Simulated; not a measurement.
**MgCd3O4: a trial structure relaxed**

Where does this trial cell of MgCd3O4 go when cell and atoms are let free?

Computed with an electronic-structure code (DFT PBE, scalar-relativistic, plane waves, PAW, unless a step's input says otherwise).

## (1) The starting structure

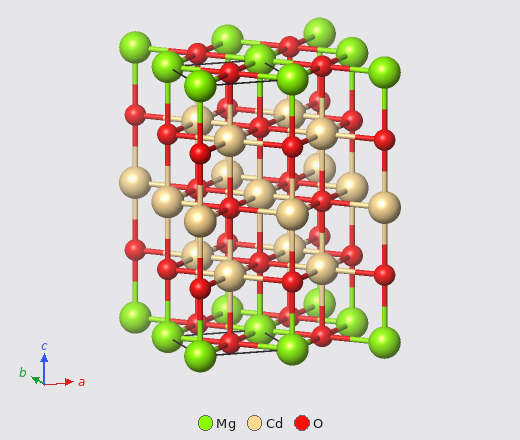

Start, viewed slightly off an axis; magnesium green, cadmium orange, oxygen red. 2×2×1 cells are drawn. Atoms on the faces are drawn again on the opposite ones.

Structure file:

```
Mg Cd O
1.0
     3.53785    0.00000    0.00000
     0.00000    3.53785    0.00000
     0.00000    0.00000   10.00656
Mg Cd O
1 3 4
Cartesian
  0.0000 0.0000 0.0000
  1.7689 1.7689 2.5016
  0.0000 0.0000 5.0033
  1.7689 1.7689 7.5049
  0.0000 0.0000 2.5016
  1.7689 1.7689 5.0033
  0.0000 0.0000 7.5049
  1.7689 1.7689 0.0000
```

The start is an ordering of an alloy on its end members' structure types: elements ordered on the sites of the MgO type, Cd/Mg on Mg (P4/mmm, No. 123).

## (2) The guess as it stands, on a coarse mesh

input.yaml reads:

```yaml
crystal:
  lattice:
    - [3.53785385, 0.0, 0.0]
    - [0.0, 3.53785385, 0.0]
    - [0.0, 0.0, 10.00656178]
  atoms:
    - { symbol: Mg, position: [0.0, 0.0, 0.0] }
    - { symbol: Cd, position: [0.5, 0.5, 0.25] }
    - { symbol: Cd, position: [0.0, 0.0, 0.5] }
    - { symbol: Cd, position: [0.5, 0.5, 0.75] }
    - { symbol: O, position: [0.0, 0.0, 0.25] }
    - { symbol: O, position: [0.5, 0.5, 0.5] }
    - { symbol: O, position: [0.0, 0.0, 0.75] }
    - { symbol: O, position: [0.5, 0.5, 0.0] }
basis:
  ecutwfc: 420
kpoints:
  mp_grid: { grid: [6, 6, 2] }
hamiltonian:
  xc: pbe
scf:
  occupations: { method: gaussian, width: 0.1 }
  lower_state_search: "off"
output:
  forces: true
  stress: true
  eigenvalues: true
```

Launch:

```console
$ dft run input.yaml --threads 1 --pin off --max-ram 2560MiB --backend cpu --events-out ev --progress --plain --runs-dir out
```

Log (excerpt; [...] marks lines left out):

```text
[...]
SCF converged after 7 iterations
Free energy (F): -28956.356441 eV
[...]
E sigma→0 (E₀):  -28956.354475 eV
Entropy (-TS):   -0.003931 eV (-0.491 meV/atom)
Fermi energy:    8.008306 eV
[...]
--- Forces (eV/Å), atoms counted from 1 ---
  atom   1  Mg    -0.00000000     0.00000000     0.00000000
  atom   2  Cd    -0.00000000     0.00000000    -0.00450627
  atom   3  Cd     0.00000000     0.00000000     0.00000000
  atom   4  Cd    -0.00000000     0.00000000     0.00450627
  atom   5  O      0.00000000     0.00000000    -0.49696934
  atom   6  O      0.00000000    -0.00000000     0.00000000
  atom   7  O      0.00000000     0.00000000     0.49696934
  atom   8  O      0.00000000     0.00000000     0.00000000
[...]
--- Stress (GPa, compression-positive) ---
      -16.358603       0.000000       0.000000
        0.000000     -16.358603       0.000000
        0.000000       0.000000     -16.316796
  P = ⅓ Tr σ = -16.3447 GPa (-163.447 kbar)
--- Band table (eV; the first three rows and the last of 20) ---
[...]
```

Run time: 4.8 s. Hardware: 1 thread of AMD EPYC 7R43 (Zen 3), shared host; peak memory 0.45 GiB.

The probe gives pressure -16.3 GPa, largest force 0.50 eV/Å, gap on this mesh none (metal). A guess like this is first relaxed loosely on the coarse mesh.

## (3) Spin check on a coarse mesh

Edit input.yaml of step 2 so:

```diff
@@ -10,6 +10,6 @@
     - { symbol: Cd, position: [0.5, 0.5, 0.75] }
-    - { symbol: O, position: [0.0, 0.0, 0.25] }
-    - { symbol: O, position: [0.5, 0.5, 0.5] }
-    - { symbol: O, position: [0.0, 0.0, 0.75] }
-    - { symbol: O, position: [0.5, 0.5, 0.0] }
+    - { symbol: O, position: [0.0, 0.0, 0.25], spin: 1.0 }
+    - { symbol: O, position: [0.5, 0.5, 0.5], spin: 1.0 }
+    - { symbol: O, position: [0.0, 0.0, 0.75], spin: 1.0 }
+    - { symbol: O, position: [0.5, 0.5, 0.0], spin: 1.0 }
 basis:
@@ -27 +27,4 @@
   eigenvalues: true
+  populations: true
+magnetization:
+  spin_polarized: true
```

Launch:

```console
$ dft run input.yaml --threads 1 --pin off --max-ram 2560MiB --backend cpu --events-out ev --progress --plain --runs-dir out
```

Log (excerpt; [...] marks lines left out):

```text
[...]
SCF converged after 21 iterations
Magnetization: -0.0000 μB (47.0000 up, 47.0000 down)
Absolute magnetization: 0.0000 μB (∫|ρ↑−ρ↓|, with the PAW one-centre terms)
Spin contamination: 0.0000 ħ² per cell (⟨S²⟩ above its minimum at these occupations)
[...]
Free energy (F): -28956.356441 eV
[...]
E sigma→0 (E₀):  -28956.354475 eV
Entropy (-TS):   -0.003931 eV (-0.491 meV/atom)
Fermi energy:    8.008325 eV
[...]
  P = ⅓ Tr σ = -16.3446 GPa (-163.446 kbar)
--- Band table (eV; the first three rows and the last of 40) ---
[...]
--- Löwdin populations: 8 sites ---
  site symbol       q [e]    m [muB]
     0     Mg      8.5484     0.0000
     1     Cd     18.6938     0.0000
     2     Cd     18.6891     0.0000
     3     Cd     18.6938     0.0000
     4      O      7.1472    -0.0000
     5      O      7.1255    -0.0000
     6      O      7.1472    -0.0000
     7      O      7.2182    -0.0000
  spilling = 0.007837 (of n_electrons = 94.000000)
```

Wall time 28 s (1 thread of AMD EPYC 7R43 (Zen 3), shared host); peak memory 0.56 GiB.

Site by site:

| atom | Löwdin electrons |
| --- | --- |
| Mg1 | 8.55 |
| Cd2 | 18.69 |
| Cd3 | 18.69 |
| Cd4 | 18.69 |
| O5 | 7.15 |
| O6 | 7.13 |
| O7 | 7.15 |
| O8 | 7.22 |

The Löwdin counts miss 0.74 of the 94 electrons, which the atomic orbitals do not span, so they are no charges.

The same cell is solved with trial moments on O. The largest site moment that stays is 0.00 μB and the cell's total 0.00 μB. The workflow keeps spin only above 0.25 μB on a site, so the next run goes without spin.

(Continued in part 2 of 3.)
